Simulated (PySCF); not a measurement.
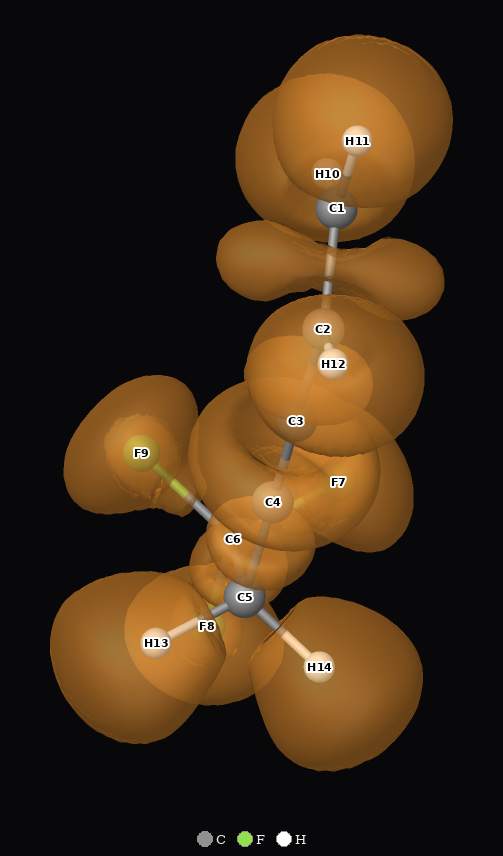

C$_{6}$H$_{5}$F$_{3}$ (SMILES C=CC#CCC(F)(F)F). Isosurface of the ELF at 0.75 (orange), seen at an oblique angle. Core shells and regions of very low density are left out.

Geometry: GFN2-xTB, NEB image 0 of 0 to 8.

Method: PBE0/pcSseg-1, SCF density, gas phase, non-relativistic (PySCF 2.14.0).

```xyz
14

C     3.0498    0.2389    0.5172
C     2.3388   -0.5805   -0.2479
C     0.9333   -0.5249   -0.3478
C    -0.2638   -0.5134   -0.4629
C    -1.7082   -0.4623   -0.5704
C    -2.2756    0.6473    0.3016
F    -1.8215    1.8594   -0.0425
F    -3.6165    0.7028    0.2087
F    -1.9923    0.4816    1.6000
H     2.5812    1.0036    1.1135
H     4.1224    0.1664    0.5694
H     2.8118   -1.3491   -0.8465
H    -2.1513   -1.4066   -0.2414
H    -2.0088   -0.2637   -1.6031
```

> What do the ELF domains correspond to?

At this value the surface marks out five regions between bonded C–C atoms (shared pairs), five regions around hydrogen nuclei and three regions on F in which the atom's valence shell and bonds are merged. Profiles from the grid: C–C (1.20 Å): the ELF peaks at about 0.85 between the atoms; a short, multiple covalent bond. C–F (1.34 Å): the ELF peaks at about 0.85 between the atoms (a polar covalent bond).

Run time: the PBE0/pcSseg-1 NMR shielding run behind this (14 atoms in its input) took 66 s of wall time on one thread of Intel Xeon at 2.5 GHz, with a peak memory of 0.8 GiB. The host was shared with other jobs.
